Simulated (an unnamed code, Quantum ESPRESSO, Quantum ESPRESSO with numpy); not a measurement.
# Quantum ESPRESSO and the unnamed code on the carriers of CeO2 (invented, started as CdI2), part 3 of 5

Wanted: the same band-edge quantities of CeO2 (invented, started as CdI2) from two programs at one cell.

Quantum ESPRESSO 7.5 and the unnamed code; DFT PBE, scalar-relativistic, plane waves, SSSP efficiency pseudopotentials (the session's first sound run).

So far. Step 2 (Ground state, Quantum ESPRESSO): At this level the gap is 2.30 eV on the k-mesh of the self-consistent run, which can miss the band edges. Step 4 (Effective masses, Quantum ESPRESSO): The refined gap is 2.297 eV, within a few meV of the value on the ground-state mesh. Spin–orbit coupling is left out, and with these heavy atoms it can move the edges and change the masses.

**5. Transport from the interpolated bands, Quantum ESPRESSO**

The bands are interpolated by star functions and summed on a fine mesh. With rigid bands and one relaxation time τ, the Seebeck coefficient is free of τ and the conductivities scale with it.

This step: DFT PBE, scalar-relativistic, plane waves, SSSP efficiency pseudopotentials (Quantum ESPRESSO with numpy post-processing).

This step gave:

- hole density-of-states mass at 300 K: 20.3 m_e, all valleys
- electron density-of-states mass at 300 K: 13.8 m_e, all valleys; rough where light
- gap used: 2.297 eV

Mean of the diagonal. Seebeck coefficient against n-type doping:

```
n-type doping (cm^-3)  300 K (μV/K)  600 K (μV/K)  900 K (μV/K)
               1.0e17          -989         -1087         -1121
               1.0e18          -790          -889          -959
               3.0e18          -696          -794          -865
               1.0e19          -592          -691          -761
               3.0e19          -497          -596          -667
               1.0e20          -394          -492          -563
               3.0e20          -300          -398          -469
               1.0e21          -198          -296          -366
```

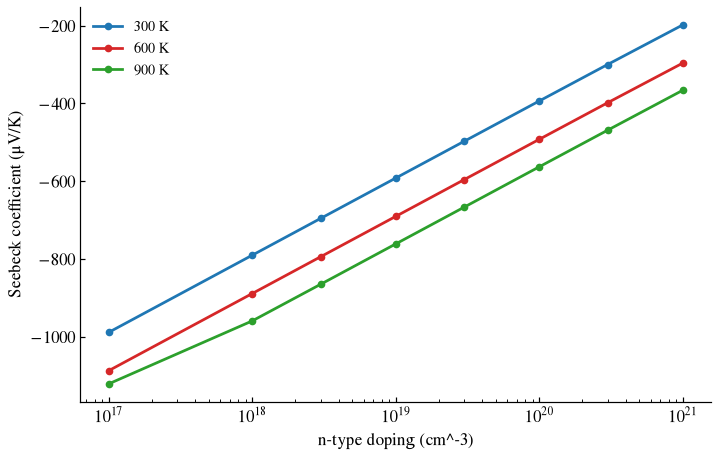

Seebeck coefficient against n-type doping.

Mean of the diagonal. Seebeck coefficient against p-type doping:

```
p-type doping (cm^-3)  300 K (μV/K)  600 K (μV/K)  900 K (μV/K)
               1.0e17          1046          1094          1127
               1.0e18           848           896           929
               3.0e18           753           801           834
               1.0e19           649           698           730
               3.0e19           555           603           636
               1.0e20           451           499           532
               3.0e20           356           404           437
               1.0e21           253           300           334
```

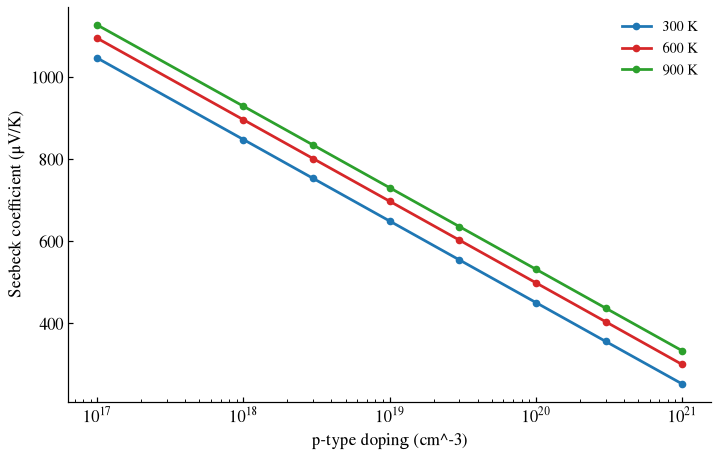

Seebeck coefficient, plotted against p-type doping.

Settings: bands on 18×18×10 points, 1869 star functions (5 a point), sums on 96×96×55; no shift of the gap.

**6. Deformation potentials, Quantum ESPRESSO**

Levels of different cells share no zero. Differences between bands need none; single edges are taken against the potential at the nuclei.

This step gave:

```
modulus for uniform scaling (Voigt)     : 66.8 GPa
conduction volume potential             : -1.386 eV, from the electrostatic potential at the nuclei
valence volume potential                : 1.407 eV, from the electrostatic potential at the nuclei
volume deformation potential of the gap : -2.793 eV, dE_gap/dlnV
```

Central differences at +-0.01; hydro per unit volume strain; mean over a degenerate set; potential at the nuclei: smooth potential under a Gaussian of 0.2 Å, mean over atoms; neither reference gives absolute potentials. Deformation, by row:

```
strain        band             point  kx (Å⁻¹)  ky (Å⁻¹)  kz (Å⁻¹)  dE/d(strain), from the electrostatic potential at the nuclei (eV)  the same from the deepest semicore band (eV)  lowest branch less the mean (eV)  highest branch less the mean (eV)
 hydro  conduction                 A         0         0     -0.58                                                             -1.386                                             -                                 -                                  -
 hydro  conduction                 M    -0.867     0.501         0                                                             -1.548                                             -                                 -                                  -
 hydro     valence  (0.22,0.22,-0.5)    -0.748         0     -0.58                                                              1.407                                             -                                 -                                  -
```

One per cent more volume, by uniform scaling, moves the gap of 2.30 eV by -28 meV.

**7. Zone-centre phonons and dielectric response, Quantum ESPRESSO**

The response to fields and displacements at Γ gives ε∞, the Born charges and the optical modes.

This step: DFT PBE, scalar-relativistic, plane waves, SSSP efficiency pseudopotentials (Quantum ESPRESSO 7.5).

ph.in

```
phonons
&inputph
   prefix = 'x'
   outdir = './tmp'
   fildyn = 'g.dyn'
   tr2_ph = 1.0d-16
   epsil = .true.
/
0.000000000 0.000000000 0.000000000
```

scf.in

```
&control
   calculation = 'scf'
   prefix = 'x'
   outdir = './tmp'
   pseudo_dir = './pseudo'
   tprnfor = .true.
   tstress = .true.
/
&system
   ibrav = 0
   nat = 3
   ntyp = 2
   ecutwfc = 60.0
   ecutrho = 480.0
   occupations = 'fixed'
   nbnd = 14
/
&electrons
   conv_thr = 1.0d-12
   mixing_beta = 0.7
   electron_maxstep = 100
/
ATOMIC_SPECIES
 Ce    140.1160  Ce.upf
 O      15.9990  O.upf
CELL_PARAMETERS angstrom
     3.621493131    0.000000000    0.000000000
    -1.810746566    3.136305051    0.000000000
     0.000000000    0.000000000    5.416138887
ATOMIC_POSITIONS crystal
 Ce     0.000000000   0.000000000   0.000000000
 O      0.333333333   0.666666667   0.167208150
 O      0.666666667   0.333333333   0.832791850
K_POINTS automatic
 9 9 4 0 0 0
```

The run is started by

```sh
> OMP_NUM_THREADS=1 mpirun -n 4 ph.x -nk 4 -in ph.in > ph.out
```

Log:

```text
[banner, memory and clock lines left out]
Program PHONON v.7.5

     ./tmp/x.save/

     file Ce.upf: wavefunction(s)  6S 0P 5D 0D 4F 0F renormalized
     file O.upf: wavefunction(s)  2P renormalized

     IMPORTANT: XC functional enforced from input :
     Exchange-correlation= PBE
                           (   1   4   3   4   0   0   0)
     Any further DFT definition will be discarded
     Please, verify this is what you really want

     G-vector sticks info

     Reading collected, re-writing distributed wavefunctions in ./tmp/

     Number and degeneracy of irreps per q-point
       N         xq(1)         xq(2)         xq(3)   N irreps
       1   0.000000000   0.000000000   0.000000000       6
        1   2   1   1   2   2

     Calculation of q =    0.0000000   0.0000000   0.0000000

     phonons

     bravais-lattice index     =            0
     lattice parameter (alat)  =       6.8436  a.u.
     unit-cell volume          =     415.1379 (a.u.)^3
     number of atoms/cell      =            3
     number of atomic types    =            2
     kinetic-energy cut-off    =      60.0000  Ry
     charge density cut-off    =     480.0000  Ry
     convergence threshold     =      1.0E-16
     beta                      =       0.7000
     number of iterations used =            4
     Exchange-correlation= PBE
                           (   1   4   3   4   0   0   0)

     celldm(1)=    6.84363  celldm(2)=    0.00000  celldm(3)=    0.00000
     celldm(4)=    0.00000  celldm(5)=    0.00000  celldm(6)=    0.00000

     crystal axes: (cart. coord. in units of alat)
               a(1) = (  1.0000  0.0000  0.0000 )
               a(2) = ( -0.5000  0.8660  0.0000 )
               a(3) = (  0.0000  0.0000  1.4956 )

     reciprocal axes: (cart. coord. in units 2 pi/alat)
               b(1) = (  1.0000  0.5774 -0.0000 )
               b(2) = (  0.0000  1.1547  0.0000 )
               b(3) = (  0.0000 -0.0000  0.6686 )

     Atoms inside the unit cell:

     Cartesian axes

     site n.  atom      mass           positions (alat units)
        1  Ce    140.1160   tau(    1) = (    0.00000    0.00000    0.00000  )
        2  O      15.9990   tau(    2) = (   -0.00000    0.57735    0.25007  )
        3  O      15.9990   tau(    3) = (    0.50000    0.28868    1.24549  )

     Computing dynamical matrix for
                    q = (   0.0000000   0.0000000   0.0000000 )

     13 Sym.Ops. (with q -> -q+G )

     G cutoff =  569.4486  (  73685 G-vectors)     FFT grid: ( 48, 48, 72)
     G cutoff =  284.7243  (  26067 G-vectors)  smooth grid: ( 36, 36, 54)
     number of k points=    43
                       cart. coord. in units 2pi/alat
        k(    1) = (   0.0000000   0.0000000   0.0000000), wk =   0.0061728
        k(    2) = (   0.0000000   0.0000000   0.1671621), wk =   0.0123457
        k(    3) = (   0.0000000   0.0000000  -0.3343242), wk =   0.0061728
        k(    4) = (   0.0000000   0.1283001   0.0000000), wk =   0.0370370
        k(    5) = (   0.0000000   0.1283001   0.1671621), wk =   0.0370370
        k(    6) = (   0.0000000   0.1283001  -0.3343242), wk =   0.0370370
        k(    7) = (   0.0000000   0.2566001   0.0000000), wk =   0.0370370
        k(    8) = (   0.0000000   0.2566001   0.1671621), wk =   0.0370370
        k(    9) = (   0.0000000   0.2566001  -0.3343242), wk =   0.0370370
        k(   10) = (   0.0000000   0.3849002   0.0000000), wk =   0.0370370
        k(   11) = (   0.0000000   0.3849002   0.1671621), wk =   0.0370370
        k(   12) = (   0.0000000   0.3849002  -0.3343242), wk =   0.0370370
        k(   13) = (   0.0000000   0.5132002   0.0000000), wk =   0.0370370
        k(   14) = (   0.0000000   0.5132002   0.1671621), wk =   0.0370370
        k(   15) = (   0.0000000   0.5132002  -0.3343242), wk =   0.0370370
        k(   16) = (   0.1111111   0.1924501   0.0000000), wk =   0.0370370
[...]
k(   36) = (   0.3333333   0.5773503  -0.3343242), wk =   0.0123457
        k(   37) = (   0.0000000   0.1283001  -0.1671621), wk =   0.0370370
        k(   38) = (   0.0000000   0.2566001  -0.1671621), wk =   0.0370370
        k(   39) = (   0.0000000   0.3849002  -0.1671621), wk =   0.0370370
        k(   40) = (   0.0000000   0.5132002  -0.1671621), wk =   0.0370370
        k(   41) = (  -0.1111111   0.3207501  -0.1671621), wk =   0.0740741
        k(   42) = (  -0.1111111   0.4490502  -0.1671621), wk =   0.0740741
        k(   43) = (  -0.2222222   0.5132002  -0.1671621), wk =   0.0740741

     PseudoPot. # 1 for Ce read from file:
     ./pseudo/Ce.upf
     Pseudo is Projector augmented-wave + core cor, Zval = 12.0
     Shape of augmentation charge: BESSEL
     Using radial grid of 1102 points,  8 beta functions with:
                l(1) =   0
                l(2) =   0
                l(3) =   1
                l(4) =   1
                l(5) =   2
                l(6) =   2
                l(7) =   3
                l(8) =   3
     Q(r) pseudized with 0 coefficients

     PseudoPot. # 2 for O  read from file:
     ./pseudo/O.upf
     Pseudo is Projector augmented-wave + core cor, Zval =  6.0
     Shape of augmentation charge: BESSEL
     Using radial grid of 1095 points,  4 beta functions with:
                l(1) =   0
                l(2) =   0
                l(3) =   1
                l(4) =   1
     Q(r) pseudized with 0 coefficients

     Mode symmetry, D_3d (-3m)  point group:

     Electric field:
     Dielectric constant
     Born effective charges as d Force / d E

     Atomic displacements:
     There are    6 irreducible representations

     Representation     1      1 modes -  To be done

     Representation     2      2 modes -  To be done

     Representation     3      1 modes -  To be done

     Representation     4      1 modes -  To be done

     Representation     5      2 modes -  To be done

     Representation     6      2 modes -  To be done

     Alpha used in Ewald sum =   2.8000

     Electric Fields Calculation

      thresh= 1.000E-02 alpha_mix =  0.700 |ddv_scf|^2 =  1.038E-06

      thresh= 1.019E-04 alpha_mix =  0.700 |ddv_scf|^2 =  4.008E-06

      thresh= 2.002E-04 alpha_mix =  0.700 |ddv_scf|^2 =  1.331E-07

      thresh= 3.649E-05 alpha_mix =  0.700 |ddv_scf|^2 =  2.228E-08

      thresh= 1.493E-05 alpha_mix =  0.700 |ddv_scf|^2 =  8.379E-11

      thresh= 9.153E-07 alpha_mix =  0.700 |ddv_scf|^2 =  1.421E-12

      thresh= 1.192E-07 alpha_mix =  0.700 |ddv_scf|^2 =  4.024E-14

      thresh= 2.006E-08 alpha_mix =  0.700 |ddv_scf|^2 =  3.799E-15

      thresh= 6.163E-09 alpha_mix =  0.700 |ddv_scf|^2 =  2.412E-17

     End of electric fields calculation

          Dielectric constant in cartesian axis

          (       5.795299419       0.000000001       0.000000000 )
          (       0.000000001       5.795299419      -0.000000000 )
          (       0.000000000       0.000000000       2.231571675 )

          Effective charges (d Force / dE) in cartesian axis without acoustic sum rule applied (asr)

           atom    1  Ce    Mean Z*:        4.91169
      Ex  (        6.45868       -0.00000       -0.00000 )
      Ey  (       -0.00000        6.45868        0.00000 )
      Ez  (        0.00000        0.00000        1.81770 )
           atom    2  O     Mean Z*:       -2.46118
      Ex  (       -3.23472       -0.00000        0.00000 )
      Ey  (       -0.00000       -3.23472        0.00000 )
      Ez  (        0.00000        0.00000       -0.91410 )
           atom    3  O     Mean Z*:       -2.46118
      Ex  (       -3.23472       -0.00000        0.00000 )
      Ey  (       -0.00000       -3.23472        0.00000 )
      Ez  (        0.00000        0.00000       -0.91410 )

          Effective charges Sum: Mean:       -0.01067
             -0.01076       -0.00000        0.00000
             -0.00000       -0.01076        0.00000
             -0.00000        0.00000       -0.01049

          Effective charges (d Force / dE) in cartesian axis with asr applied:
           atom    1  Ce    Mean Z*:        4.91525
      E*x (        6.46227        0.00000       -0.00000 )
      E*y (        0.00000        6.46227        0.00000 )
      E*z (        0.00000        0.00000        1.82120 )
           atom    2  O     Mean Z*:       -2.45762
      E*x (       -3.23113       -0.00000        0.00000 )
      E*y (       -0.00000       -3.23113       -0.00000 )
      E*z (        0.00000       -0.00000       -0.91060 )
           atom    3  O     Mean Z*:       -2.45762
      E*x (       -3.23113       -0.00000        0.00000 )
      E*y (       -0.00000       -3.23113       -0.00000 )
      E*z (        0.00000        0.00000       -0.91060 )

     Representation #   1 mode #   1

     Self-consistent Calculation

      thresh= 1.000E-02 alpha_mix =  0.700 |ddv_scf|^2 =  8.588E-06

      thresh= 2.930E-04 alpha_mix =  0.700 |ddv_scf|^2 =  4.014E-05

      thresh= 6.336E-04 alpha_mix =  0.700 |ddv_scf|^2 =  2.113E-05

      thresh= 4.596E-04 alpha_mix =  0.700 |ddv_scf|^2 =  2.019E-09

      thresh= 4.494E-06 alpha_mix =  0.700 |ddv_scf|^2 =  1.025E-09

      thresh= 3.201E-06 alpha_mix =  0.700 |ddv_scf|^2 =  1.938E-11

      thresh= 4.403E-07 alpha_mix =  0.700 |ddv_scf|^2 =  3.482E-12

[...]
End of self-consistent calculation

     Convergence has been achieved

     Representation #   2 modes #   2   3

     Self-consistent Calculation

[...]
End of self-consistent calculation

     Convergence has been achieved

     Representation #   3 mode #   4

     Self-consistent Calculation

[...]
End of self-consistent calculation

     Convergence has been achieved

     Representation #   4 mode #   5

     Self-consistent Calculation

[...]
End of self-consistent calculation

     Convergence has been achieved

     Representation #   5 modes #   6   7

     Self-consistent Calculation

[...]
thresh= 1.375E-09 alpha_mix =  0.700 |ddv_scf|^2 =  1.551E-17

     End of self-consistent calculation

     Convergence has been achieved

     Representation #   6 modes #   8   9

     Self-consistent Calculation

      thresh= 1.000E-02 alpha_mix =  0.700 |ddv_scf|^2 =  3.571E-07

      thresh= 5.975E-05 alpha_mix =  0.700 |ddv_scf|^2 =  3.966E-08

      thresh= 1.992E-05 alpha_mix =  0.700 |ddv_scf|^2 =  5.782E-11

      thresh= 7.604E-07 alpha_mix =  0.700 |ddv_scf|^2 =  7.346E-13

      thresh= 8.571E-08 alpha_mix =  0.700 |ddv_scf|^2 =  2.790E-14

      thresh= 1.670E-08 alpha_mix =  0.700 |ddv_scf|^2 =  2.872E-16

      thresh= 1.695E-09 alpha_mix =  0.700 |ddv_scf|^2 =  1.646E-17

     End of self-consistent calculation

     Convergence has been achieved

     Number of q in the star =    1
     List of q in the star:
          1   0.000000000   0.000000000   0.000000000

          Dielectric constant in cartesian axis

          (       5.795299419       0.000000001       0.000000000 )
          (       0.000000001       5.795299419      -0.000000000 )
          (       0.000000000       0.000000000       2.231571675 )

          Effective charges (d Force / dE) in cartesian axis without acoustic sum rule applied (asr)

           atom    1  Ce    Mean Z*:        4.91169
      Ex  (        6.45868       -0.00000       -0.00000 )
      Ey  (       -0.00000        6.45868        0.00000 )
      Ez  (        0.00000        0.00000        1.81770 )
           atom    2  O     Mean Z*:       -2.46118
      Ex  (       -3.23472       -0.00000        0.00000 )
      Ey  (       -0.00000       -3.23472        0.00000 )
      Ez  (        0.00000        0.00000       -0.91410 )
           atom    3  O     Mean Z*:       -2.46118
      Ex  (       -3.23472       -0.00000        0.00000 )
      Ey  (       -0.00000       -3.23472        0.00000 )
      Ez  (        0.00000        0.00000       -0.91410 )

          Effective charges Sum: Mean:       -0.01067
             -0.01076       -0.00000        0.00000
             -0.00000       -0.01076        0.00000
             -0.00000        0.00000       -0.01049

          Effective charges (d Force / dE) in cartesian axis with asr applied:
           atom    1  Ce    Mean Z*:        4.91525
      E*x (        6.46227        0.00000       -0.00000 )
      E*y (        0.00000        6.46227        0.00000 )
      E*z (        0.00000        0.00000        1.82120 )
           atom    2  O     Mean Z*:       -2.45762
      E*x (       -3.23113       -0.00000        0.00000 )
      E*y (       -0.00000       -3.23113       -0.00000 )
      E*z (        0.00000       -0.00000       -0.91060 )
           atom    3  O     Mean Z*:       -2.45762
      E*x (       -3.23113       -0.00000        0.00000 )
      E*y (       -0.00000       -3.23113       -0.00000 )
      E*z (        0.00000        0.00000       -0.91060 )

     Diagonalizing the dynamical matrix

     q = (    0.000000000   0.000000000   0.000000000 )

 **************************************************************************
     freq (    1) =      -0.111251 [THz] =      -3.710942 [cm-1]
     freq (    2) =       0.040366 [THz] =       1.346473 [cm-1]
     freq (    3) =       0.040366 [THz] =       1.346473 [cm-1]
     freq (    4) =       8.305015 [THz] =     277.025484 [cm-1]
     freq (    5) =       8.305015 [THz] =     277.025484 [cm-1]
     freq (    6) =       9.758847 [THz] =     325.520111 [cm-1]
     freq (    7) =       9.758847 [THz] =     325.520111 [cm-1]
     freq (    8) =      10.465569 [THz] =     349.093820 [cm-1]
     freq (    9) =      12.709451 [THz] =     423.941638 [cm-1]
 **************************************************************************

     Mode symmetry, D_3d (-3m)  point group:

     freq (   1-   1) =         -3.7  [cm-1]   --> A_2u L_2'       I
     freq (   2-   3) =          1.3  [cm-1]   --> E_u  L_3'       I
     freq (   4-   5) =        277.0  [cm-1]   --> E_u  L_3'       I
     freq (   6-   7) =        325.5  [cm-1]   --> E_g  L_3        R
     freq (   8-   8) =        349.1  [cm-1]   --> A_2u L_2'       I
     freq (   9-   9) =        423.9  [cm-1]   --> A_1g L_1        R
```

ε∞:

```
5.80 0.00 0.00
0.00 5.80 0.00
0.00 0.00 2.23
```

Born charge (rows field, columns displacement), before the sum rule (e), principal values of the symmetric part by kind of site:

```
atom  atoms with these values    low  middle   high   mean
 Ce1                        1   1.82    6.46   6.46   4.91
  O2                        2  -3.23   -3.23  -0.91  -2.46
```

In full for O2:

```
-3.23  0.00  0.00
 0.00 -3.23  0.00
 0.00  0.00 -0.91
```

Normalised displacements of the dynamical-matrix file; no sum rule. Modes at Γ, with each element's share of the kinetic energy:

```
mode  frequency (cm⁻¹)     symmetry  Ce %  O %
   1              -3.7  A_2u L_2' I    81   19
   2               1.3   E_u L_3' I    81   19
   3               1.3   E_u L_3' I    81   19
   4             277.0   E_u L_3' I    19   81
   5             277.0   E_u L_3' I    19   81
   6             325.5    E_g L_3 R     0  100
   7             325.5    E_g L_3 R     0  100
   8             349.1  A_2u L_2' I    19   81
   9             423.9   A_1g L_1 R     0  100
```

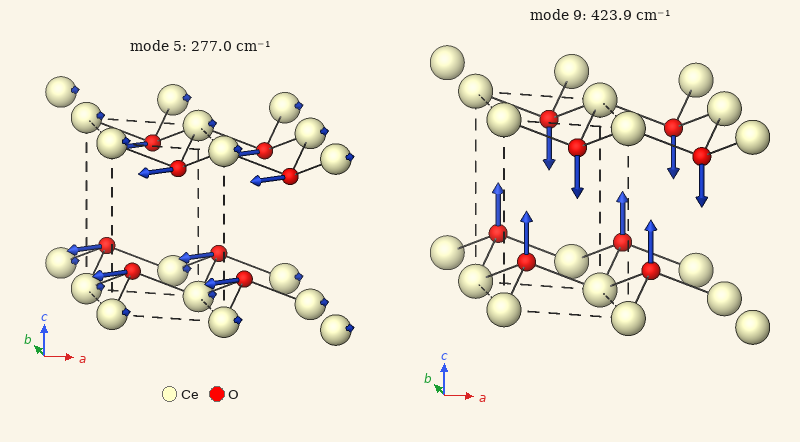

Displacement patterns of modes 5 and 9 at Γ; arrows are exaggerated. Bonds to atoms that aren't drawn are left out. 2×2×1 cells are drawn. Some periodic images of atoms are drawn too.

[end of part 3 of 5]

[Launcher and loader lines and one remark on files are left out of these logs.]

[Logs are printed without paths, hosts, clocks, repeated set-up lines and the standing remarks that a program may print on its own settings, such as how far it seeks lower states.]

[Hosts, paths, dates, database ids (printed as entryN), source tags and the programs' standing remarks are cut or masked in the printed files.]
